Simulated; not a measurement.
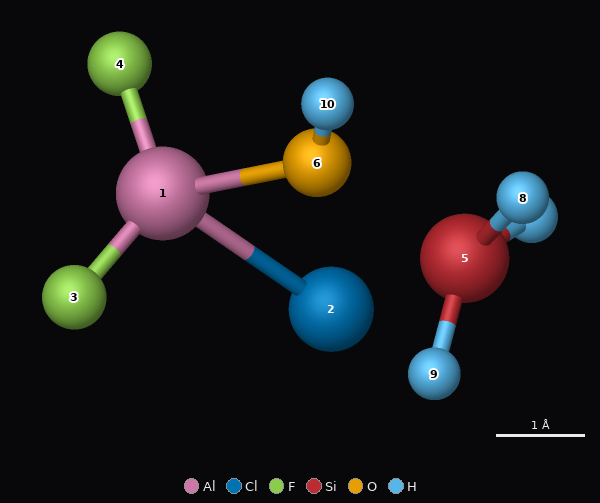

Figure 1. The input geometry (ball-and-stick view, seen at a tilt; atoms are numbered from 1 in the order of the input). Sticks mark near contacts.

AlSiH4ClOF2: geometry relaxation

System: AlSiH4ClOF2.
Method: RKS PBE0/def2-SVP.

The input holds or restrains some coordinates. It belongs to a series of runs on one base structure; here: pulled along the bonds that form and break, towards end B. Figures and captions count atoms from 1; the log counts them from 0 in places.

## Output
```
The last accepted step is kept in [file] (removed where the run ends without a failure and the disk answers)
Engine: dft, aarch64-unknown-linux-gnu
Functional definition: PBE0
  parameter a = 0.25
  parameter kappa = 0.804
  parameter beta = 0.06672455060314922
  exchange = (1 - a)*pbe_x(kappa = kappa, mu = beta*pi^2/3) + a*exact_x
  correlation = pbe_c(beta = beta)
1138 factors; integrals over basis functions are off by at most 5.7e-4 eV
mean field evaluation 1: about -34510.0690 eV, gradient 6.2e1 eV
mean field evaluation 2: about -34499.5127 eV, gradient 1.0e2 eV
mean field evaluation 4: about -34516.4086 eV, gradient 4.3e0 eV
mean field evaluation 8: about -34516.4606 eV, gradient 2.7e-2 eV
mean field -34516.46059664 eV, -1268.4565308294 hartree, gradient 3.6e-5 eV, S^2 0.000000; 0 other end points of the search recorded, 0 dependent functions left out
the calculation of the forces begins
reference -34516.46063098 eV, -1268.4565320913 hartree; 37, 37 occupied and 79, 79 virtual orbitals, 1138 factors
relax step   1: F+E_penalty+E_count = -34516.46059664 eV  Δ(F+E_penalty+E_count) = +0.000e0 eV  max|allowed force component| = 3.326e0 eV/Å  E_restraint = 31.56467599 eV  max|allowed force component, restraints' pulls added| = 3.098e1 eV/Å  Δτ_max = 0.0000 Å  (26 SCF iters, accepted)
  distance Al 0 - O 5 = 2.1766 Å
  distance Si 4 - Cl 1 = 2.4936 Å
  distance Al 0 - Cl 1 = 2.5995 Å
  distance Si 4 - O 5 = 2.0639 Å
these checks for a lower state are left out or cut short: starts, cluster_reference, orbital_swaps, neighbouring_geometries, increment
1138 factors; integrals over basis functions are off by at most 5.9e-4 eV
mean field evaluation 16: about -34514.7590 eV, gradient 1.5e1 eV
mean field -34515.45465560 eV, -1268.4195631778 hartree, gradient 2.0e-5 eV, S^2 0.000000; 0 other end points of the search recorded, 0 dependent functions left out
[... from here on the field's lines of each further geometry are left out, up to the last ...]
relax step   2: F+E_penalty+E_count = -34515.45465560 eV  Δ(F+E_penalty+E_count) = +1.006e0 eV  max|allowed force component| = 3.302e0 eV/Å  E_restraint = 14.07094413 eV  max|allowed force component, restraints' pulls added| = 2.049e1 eV/Å  Δτ_max = 0.1999 Å  (34 SCF iters, accepted)
relax step   3: F+E_penalty+E_count = -34514.82328939 eV  Δ(F+E_penalty+E_count) = +6.314e-1 eV  max|allowed force component| = 3.508e0 eV/Å  E_restraint = 3.78197717 eV  max|allowed force component, restraints' pulls added| = 9.996e0 eV/Å  Δτ_max = 0.1962 Å  (35 SCF iters, accepted)
relax step   4: F+E_penalty+E_count = -34515.08701837 eV  Δ(F+E_penalty+E_count) = -2.637e-1 eV  max|allowed force component| = 2.378e0 eV/Å  E_restraint = 0.29490483 eV  max|allowed force component, restraints' pulls added| = 1.556e0 eV/Å  Δτ_max = 0.1943 Å  (30 SCF iters, accepted)
relax step   5: F+E_penalty+E_count = -34515.66036432 eV  Δ(F+E_penalty+E_count) = -5.733e-1 eV  max|allowed force component| = 3.220e0 eV/Å  E_restraint = 0.15427966 eV  max|allowed force component, restraints' pulls added| = 1.015e0 eV/Å  Δτ_max = 0.1949 Å  (29 SCF iters, accepted)
relax step   6: F+E_penalty+E_count = -34516.19266974 eV  Δ(F+E_penalty+E_count) = -5.323e-1 eV  max|allowed force component| = 2.644e0 eV/Å  E_restraint = 0.13371786 eV  max|allowed force component, restraints' pulls added| = 7.086e-1 eV/Å  Δτ_max = 0.1951 Å  (29 SCF iters, accepted)
relax step   7: F+E_penalty+E_count = -34516.56945621 eV  Δ(F+E_penalty+E_count) = -3.768e-1 eV  max|allowed force component| = 2.546e0 eV/Å  E_restraint = 0.13545807 eV  max|allowed force component, restraints' pulls added| = 5.919e-1 eV/Å  Δτ_max = 0.1950 Å  (30 SCF iters, accepted)
relax step   8: F+E_penalty+E_count = -34516.77899347 eV  Δ(F+E_penalty+E_count) = -2.095e-1 eV  max|allowed force component| = 2.303e0 eV/Å  E_restraint = 0.10293007 eV  max|allowed force component, restraints' pulls added| = 5.254e-1 eV/Å  Δτ_max = 0.2000 Å  (28 SCF iters, accepted)
relax step   9: F+E_penalty+E_count = -34516.89782546 eV  Δ(F+E_penalty+E_count) = -1.188e-1 eV  max|allowed force component| = 2.171e0 eV/Å  E_restraint = 0.08555689 eV  max|allowed force component, restraints' pulls added| = 5.348e-1 eV/Å  Δτ_max = 0.2000 Å  (28 SCF iters, accepted)
relax step  10: F+E_penalty+E_count = -34516.98335594 eV  Δ(F+E_penalty+E_count) = -8.553e-2 eV  max|allowed force component| = 2.095e0 eV/Å  E_restraint = 0.07969922 eV  max|allowed force component, restraints' pulls added| = 4.027e-1 eV/Å  Δτ_max = 0.1993 Å  (28 SCF iters, accepted)
relax step  11: F+E_penalty+E_count = -34517.04278963 eV  Δ(F+E_penalty+E_count) = -5.943e-2 eV  max|allowed force component| = 1.984e0 eV/Å  E_restraint = 0.08141130 eV  max|allowed force component, restraints' pulls added| = 2.634e-1 eV/Å  Δτ_max = 0.2000 Å  (28 SCF iters, accepted)
the calculation of the forces begins
reference -34517.07465202 eV, -1268.4790969482 hartree; 37, 37 occupied and 79, 79 virtual orbitals, 1138 factors
relax step  12: F+E_penalty+E_count = -34517.07461676 eV  Δ(F+E_penalty+E_count) = -3.183e-2 eV  max|allowed force component| = 1.931e0 eV/Å  E_restraint = 0.08205046 eV  max|allowed force component, restraints' pulls added| = 9.417e-2 eV/Å  Δτ_max = 0.2000 Å  (28 SCF iters, accepted)
  distance Al 0 - O 5 = 1.7980 Å
  distance Si 4 - Cl 1 = 2.1170 Å
  distance Al 0 - Cl 1 = 3.5195 Å
  distance Si 4 - O 5 = 3.0719 Å
1138 factors; integrals over basis functions are off by at most 7.5e-4 eV
mean field evaluation 96: about -34517.0746 eV, gradient 1.3e-5 eV
```

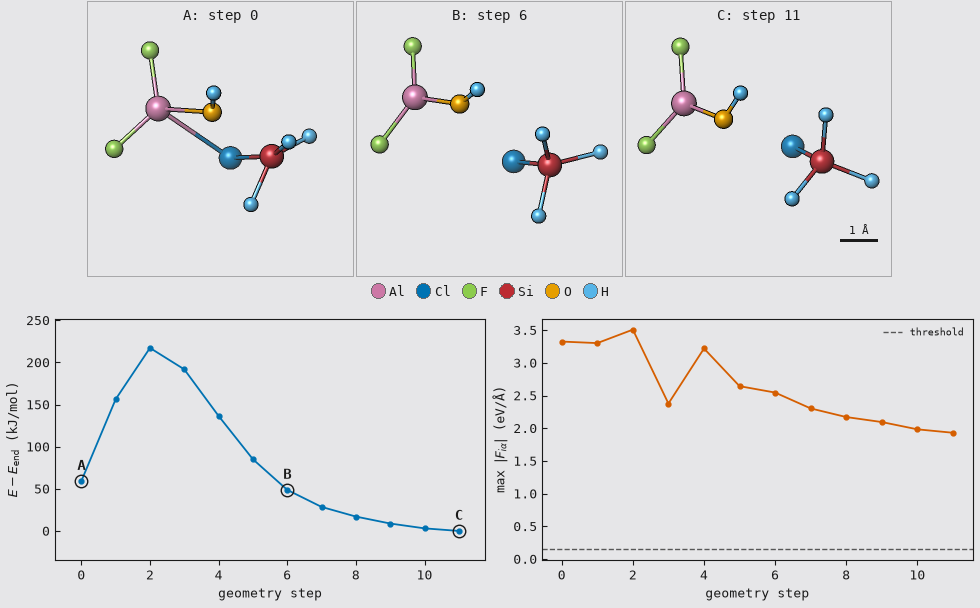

Figure 2. Frames of the restrained relaxation (ball-and-stick view, seen at a tilt) above the curves, on which the letters mark them (the first geometry is step 0 here and step 1 in the log).

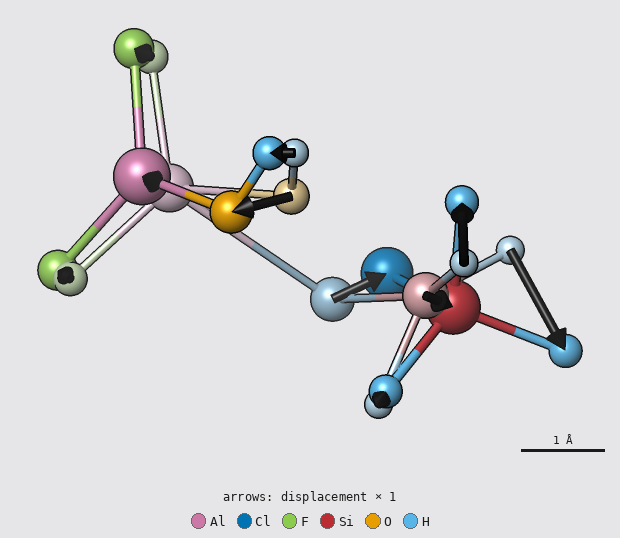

Figure 3. Start (faint) and end (solid) with the displacements as black arrows, at true length (ball-and-stick view, seen at a tilt). The two geometries are laid on each other by the best rigid fit. The largest move after the best rigid fit is that of H7, 1.43 Å. Largest moves by element: H 1.43 Å, O 0.79 Å, Cl 0.74 Å, Al 0.59 Å, Si 0.47 Å, F 0.32 Å. Distances before and after: Al1–Cl2 2.599 → 3.520 Å, Al1–O6 2.177 → 1.798 Å, Cl2–Si5 2.494 → 2.117 Å, Si5–H7 1.454 → 1.493 Å. Among the angles that change: Cl2–Si5–H8 163.6° → 108.8°, Cl2–Si5–H7 78.5° → 104.8°, Cl2–Si5–H9 84.6° → 109.8°. After 11 geometry steps the energy has fallen by 59.2 kJ/mol. Largest force component: 3.3 eV/Å at the start, 1.9 eV/Å at the end. (Atoms are counted from 1 in the order of the input.)

```
mean field -34517.07461676 eV, -1268.4790956526 hartree, gradient 1.3e-5 eV, S^2 0.000000; 1 other end points of the search recorded, 0 dependent functions left out
the calculation of the forces begins
reference -34517.07465202 eV, -1268.4790969482 hartree; 37, 37 occupied and 79, 79 virtual orbitals, 1138 factors
Total energy: -34517.07465202 eV, -1268.4790969482 hartree
Atom 0 at    -1.796521    -0.818897    -0.964250 Å, force     1.198233     0.226301     1.930970 eV/Å
Atom 1 at     1.209789     0.956748    -1.407388 Å, force    -0.159863    -0.198880     0.408689 eV/Å
Atom 2 at    -1.475990    -2.083004    -1.971274 Å, force     0.020103     0.033620     0.038730 eV/Å
Atom 3 at    -2.952962     0.284689    -1.379242 Å, force     0.044473    -0.018704     0.032774 eV/Å
Atom 4 at     1.723435     0.658437     0.624579 Å, force    -0.021322     0.092988    -0.380022 eV/Å
Atom 5 at    -0.999234    -0.764001     0.646347 Å, force    -0.993717    -0.060867    -1.922123 eV/Å
Atom 6 at     3.033357     1.353877     0.792492 Å, force    -0.060485    -0.009156    -0.000168 eV/Å
Atom 7 at     0.700557     1.317023     1.480537 Å, force     0.037811    -0.000604    -0.010604 eV/Å
Atom 8 at     1.879522    -0.788801     0.896056 Å, force    -0.022326    -0.020175    -0.004073 eV/Å
Atom 9 at    -1.321854    -0.116072     1.282144 Å, force    -0.042908    -0.044523    -0.094172 eV/Å
Dipole moment:     0.070403     0.173838     0.586552 e Å
```

## Trajectory as extended XYZ (Å, eV, eV/Å), 12 frames, from step=1 to step=12
```
10
Properties=species:S:1:pos:R:3:forces:R:3 step=1 energy=-34516.46060
Al   -1.4030   -0.5012   -1.3150    3.2139   1.2585   2.4232
Cl    1.0313    0.3394   -1.6683   -2.0878  -0.6398  -0.3839
F    -1.3283   -2.0706   -1.7803   -0.1766  -0.3072  -0.0426
F    -2.7114    0.4656   -1.5155   -0.1967   0.1875  -0.1786
Si    1.3587    0.4084    0.8027   -3.3256  -0.6477   0.4491
O    -0.6447   -0.0721    0.6796    1.5272  -0.0791  -2.9033
H     1.7210    1.7642    0.4240    0.4975   0.4250  -0.1164
H     1.1390    0.5308    2.2682    0.0674  -0.0012   0.4348
H     1.9834   -0.8888    0.6182    0.7098  -0.2673  -0.1464
H    -1.1459    0.0243    1.4864   -0.2290   0.0713   0.4641
10
Properties=species:S:1:pos:R:3:forces:R:3 step=2 energy=-34515.45466
Al   -1.5227   -0.5515   -1.2206    3.0577   0.8431   3.2941
Cl    1.2138    0.4017   -1.6153   -1.6680  -0.5966  -0.0663
F    -1.3364   -2.0798   -1.7843   -0.1265  -0.1436  -0.0959
F    -2.7368    0.4773   -1.5234   -0.7225   0.5207  -0.5053
Si    1.4826    0.4355    0.7550   -3.3020  -0.9824   0.5430
O    -0.8172   -0.1233    0.6055    1.2474  -0.2312  -2.3361
H     1.7347    1.7830    0.4173    0.9892   1.4382  -0.0203
H     1.1440    0.5303    2.2582   -0.0684  -0.0869  -0.5147
H     1.9988   -0.8967    0.6137    1.0206  -0.6324  -0.0172
H    -1.1606    0.0234    1.4939   -0.4277  -0.1289  -0.2813
10
Properties=species:S:1:pos:R:3:forces:R:3 step=3 energy=-34514.82329
Al   -1.6464   -0.6025   -1.1325    2.4834   0.3075   3.5079
Cl    1.3645    0.4500   -1.5584   -1.1413  -0.4799   0.0832
F    -1.3373   -2.0813   -1.7883   -0.1567   0.1506  -0.0560
F    -2.7568    0.4926   -1.5393   -0.9558   0.6841  -0.8268
Si    1.6257    0.4666    0.7045   -2.9064  -1.2663   0.7855
O    -0.9964   -0.1843    0.5538    0.4329  -0.4168  -1.3612
H     1.7604    1.8209    0.4189    1.3238   2.1470   0.1534
H     1.1411    0.5277    2.2347    0.0002  -0.0943  -1.2558
H     2.0217   -0.9106    0.6151    1.2460  -0.7239   0.1158
H    -1.1764    0.0207    1.4915   -0.3261  -0.3081  -1.1461
10
Properties=species:S:1:pos:R:3:forces:R:3 step=4 energy=-34515.08702
Al   -1.7952   -0.6692   -1.0401    1.3453   1.0188   2.3779
Cl    1.4619    0.4685   -1.5081   -0.9881  -0.3170  -0.0142
F    -1.3417   -2.0700   -1.7951   -0.3192   0.3014   0.1002
F    -2.7888    0.5220   -1.6059   -0.1048  -0.3399  -0.3835
Si    1.7224    0.4955    0.6367   -1.9383  -0.7453   0.8129
O    -1.1699   -0.2711    0.5646   -0.0592  -0.5605  -1.1737
H     1.8908    1.9123    0.4844    1.3476   1.0813   0.3776
H     1.1229    0.5203    2.1289   -0.2059  -0.0580  -1.3501
H     2.1307   -0.9145    0.6436    1.1847  -0.1157   0.1821
H    -1.2332    0.0062    1.4911   -0.2620  -0.2652  -0.9293
10
Properties=species:S:1:pos:R:3:forces:R:3 step=5 energy=-34515.66036
Al   -1.8456   -0.6729   -1.0320    1.7313   0.8780   3.2195
Cl    1.4408    0.4715   -1.5021   -1.0287  -0.2081   0.1634
F    -1.3919   -2.0496   -1.7810   -0.0792  -0.3799  -0.2557
F    -2.8027    0.4886   -1.6379   -0.6720   0.4139  -0.6638
Si    1.7161    0.5040    0.6156   -0.7534  -0.2140   0.4739
O    -1.2223   -0.3071    0.5868   -0.2332  -0.7951  -2.1412
H     2.0663    1.9455    0.5625    0.9873  -0.0720   0.3066
H     1.0385    0.5123    2.0163   -0.4496  -0.0353  -1.0147
H     2.2800   -0.8792    0.6784    0.7956   0.4301   0.1434
H    -1.2790   -0.0133    1.4935   -0.2981  -0.0178  -0.2314
10
Properties=species:S:1:pos:R:3:forces:R:3 step=6 energy=-34516.19267
Al   -1.8850   -0.6796   -1.0131    1.4207   1.0809   2.5805
Cl    1.3882    0.4886   -1.4782   -0.9361  -0.1682   0.3260
F    -1.4265   -2.0651   -1.7803   -0.2391   0.0879   0.0212
F    -2.8484    0.4906   -1.6728   -0.0382  -0.3086  -0.1408
Si    1.7194    0.5097    0.6225    0.0974   0.1043  -0.0199
O    -1.2270   -0.3376    0.6036   -0.5099  -0.9566  -2.6437
H     2.2518    1.9217    0.6177    0.5246  -0.5464   0.3218
H     0.8934    0.5066    1.8963   -0.3335   0.0141  -0.7086
H     2.4314   -0.8131    0.7086    0.3743   0.5624   0.1840
H    -1.2973   -0.0218    1.4957   -0.3603   0.1301   0.0794
10
Properties=species:S:1:pos:R:3:forces:R:3 step=7 energy=-34516.56946
Al   -1.9169   -0.6808   -0.9996    1.5302   0.8671   2.5457
Cl    1.3403    0.5218   -1.4737   -0.6617  -0.1347   0.5240
F    -1.4903   -2.0693   -1.7742   -0.1716  -0.0101  -0.0223
F    -2.8861    0.4616   -1.6856   -0.1256  -0.1175  -0.1069
Si    1.7401    0.5192    0.6088    0.4235   0.2551  -0.0557
O    -1.2075   -0.3738    0.6032   -0.7742  -0.8921  -2.4535
H     2.4146    1.8658    0.7094    0.1980  -0.4917   0.1187
H     0.7779    0.5164    1.7589   -0.1626   0.0559  -0.5041
H     2.5461   -0.7348    0.7700    0.1105   0.3523   0.0424
H    -1.3182   -0.0261    1.4828   -0.3664   0.1158  -0.0883
10
Properties=species:S:1:pos:R:3:forces:R:3 step=8 energy=-34516.77899
Al   -1.9033   -0.6861   -0.9917    1.3959   0.5287   2.3032
Cl    1.3283    0.5995   -1.4565   -0.5137  -0.1252   0.5162
F    -1.5492   -2.0823   -1.7927   -0.0772   0.0444  -0.0092
F    -2.9325    0.4212   -1.6520   -0.0279  -0.0495   0.0092
Si    1.7770    0.5472    0.6130    0.4448   0.3322  -0.1223
O    -1.1430   -0.4482    0.6138   -1.0786  -0.5351  -1.9003
H     2.5988    1.8033    0.7558    0.0477  -0.4010   0.0417
H     0.7220    0.6327    1.6595   -0.0496   0.0786  -0.3279
H     2.5390   -0.7244    0.8033   -0.0002   0.1850   0.0147
H    -1.4371   -0.0629    1.4475   -0.1412  -0.0582  -0.5254
10
Properties=species:S:1:pos:R:3:forces:R:3 step=9 energy=-34516.89783
Al   -1.9010   -0.7185   -0.9897    1.4431   0.4177   2.1714
Cl    1.2934    0.6812   -1.4267   -0.3394  -0.1090   0.4816
F    -1.5793   -2.0939   -1.8368   -0.0457   0.0132  -0.0311
F    -2.9637    0.3915   -1.5917   -0.0044  -0.0342   0.0553
Si    1.7875    0.5800    0.6297    0.3700   0.3211  -0.2695
O    -1.0890   -0.5376    0.6052   -1.2722  -0.3291  -1.7259
H     2.7645    1.7180    0.7839   -0.0841  -0.3251   0.0133
H     0.6796    0.8159    1.5913    0.0444   0.0540  -0.1866
H     2.4486   -0.7420    0.8439   -0.1164   0.1219   0.0263
H    -1.4405   -0.0946    1.3908    0.0045  -0.1305  -0.5348
10
Properties=species:S:1:pos:R:3:forces:R:3 step=10 energy=-34516.98336
Al   -1.8759   -0.7549   -0.9877    1.3934   0.3360   2.0949
Cl    1.2596    0.7846   -1.4117   -0.2118  -0.1141   0.4443
F    -1.5959   -2.1125   -1.8762   -0.0076   0.0072  -0.0392
F    -2.9590    0.3681   -1.5277    0.0246  -0.0307   0.0655
Si    1.7759    0.6199    0.6346    0.2041   0.1311  -0.2819
O    -1.0408   -0.6281    0.6020   -1.2365  -0.2007  -1.7409
H     2.8963    1.6105    0.8048   -0.1620  -0.2174  -0.0145
H     0.6578    1.0067    1.5384    0.1217   0.0405  -0.1229
H     2.2784   -0.7678    0.8751   -0.1514   0.1654  -0.0027
H    -1.3962   -0.1265    1.3484    0.0256  -0.1174  -0.4027
10
Properties=species:S:1:pos:R:3:forces:R:3 step=11 energy=-34517.04279
Al   -1.8374   -0.7914   -0.9778    1.3007   0.2779   1.9836
Cl    1.2253    0.8896   -1.4055   -0.1519  -0.1473   0.4221
F    -1.5898   -2.1280   -1.9079    0.0198   0.0225  -0.0075
F    -2.9194    0.3536   -1.4749    0.0453  -0.0405   0.0751
Si    1.7481    0.6529    0.6321    0.0765  -0.0191  -0.3274
O    -1.0053   -0.7137    0.6146   -1.1321  -0.1018  -1.7931
H     2.9795    1.4909    0.8099   -0.1621  -0.0945  -0.0163
H     0.6598    1.1729    1.5049    0.1088   0.0301  -0.0569
H     2.0790   -0.7806    0.8843   -0.1033   0.1559  -0.0162
H    -1.3397   -0.1463    1.3203   -0.0018  -0.0831  -0.2634
10
Properties=species:S:1:pos:R:3:forces:R:3 step=12 energy=-34517.07462
Al   -1.7965   -0.8189   -0.9643    1.1982   0.2263   1.9310
Cl    1.2098    0.9567   -1.4074   -0.1599  -0.1989   0.4087
F    -1.4760   -2.0830   -1.9713    0.0201   0.0336   0.0387
F    -2.9530    0.2847   -1.3792    0.0445  -0.0187   0.0328
Si    1.7234    0.6584    0.6246   -0.0213   0.0930  -0.3800
O    -0.9992   -0.7640    0.6463   -0.9937  -0.0609  -1.9221
H     3.0334    1.3539    0.7925   -0.0605  -0.0092  -0.0002
H     0.7006    1.3170    1.4805    0.0378  -0.0006  -0.0106
H     1.8795   -0.7888    0.8961   -0.0223  -0.0202  -0.0041
H    -1.3219   -0.1161    1.2821   -0.0429  -0.0445  -0.0942
```

This output came from the following input.

## Input file
```yaml
crystal:
  periodic: [false, false, false]
  atoms:
    - { symbol: Al, position_ang: [-1.403, -0.5012, -1.315] }
    - { symbol: Cl, position_ang: [1.0313, 0.3394, -1.6683] }
    - { symbol: F, position_ang: [-1.3283, -2.0706, -1.7803] }
    - { symbol: F, position_ang: [-2.7114, 0.4656, -1.5155] }
    - { symbol: Si, position_ang: [1.3587, 0.4084, 0.8027] }
    - { symbol: O, position_ang: [-0.6447, -0.0721, 0.6796] }
    - { symbol: H, position_ang: [1.721, 1.7642, 0.424] }
    - { symbol: H, position_ang: [1.139, 0.5308, 2.2682] }
    - { symbol: H, position_ang: [1.9834, -0.8888, 0.6182] }
    - { symbol: H, position_ang: [-1.1459, 0.0243, 1.4864] }
basis:
  gaussian: { orbitals: def2-SVP }
hamiltonian:
  xc: pbe0
relax:
  f_tol: 0.15
  max_steps: 25
  restrain:
    - { distance: [0, 5], at: 1.87, k: 30.0 }
    - { distance: [4, 1], at: 2.13, k: 30.0 }
    - { distance: [0, 1], at: 3.53, k: 30.0 }
    - { distance: [4, 5], at: 3.07, k: 30.0 }
```

Launched with:
```bash
dft run input.yaml --threads 2 --pin off --max-ram 3072MiB --backend cpu --events-out ev --progress --plain --runs-dir out
```

## Results in brief

- outcome: converged under the restraints of the input
- total energy: −34517.0747 eV
- mean-field energy: −34517.0747 eV
- largest force (length of the vector) at the end, held atoms and coordinates included: 2.284 eV/Å
- hardware: 2 threads of Arm Neoverse V2, 24 GiB of memory available, shared host
- wall time: 43 s (CPU time 84 s)
- peak memory: 0.28 GiB
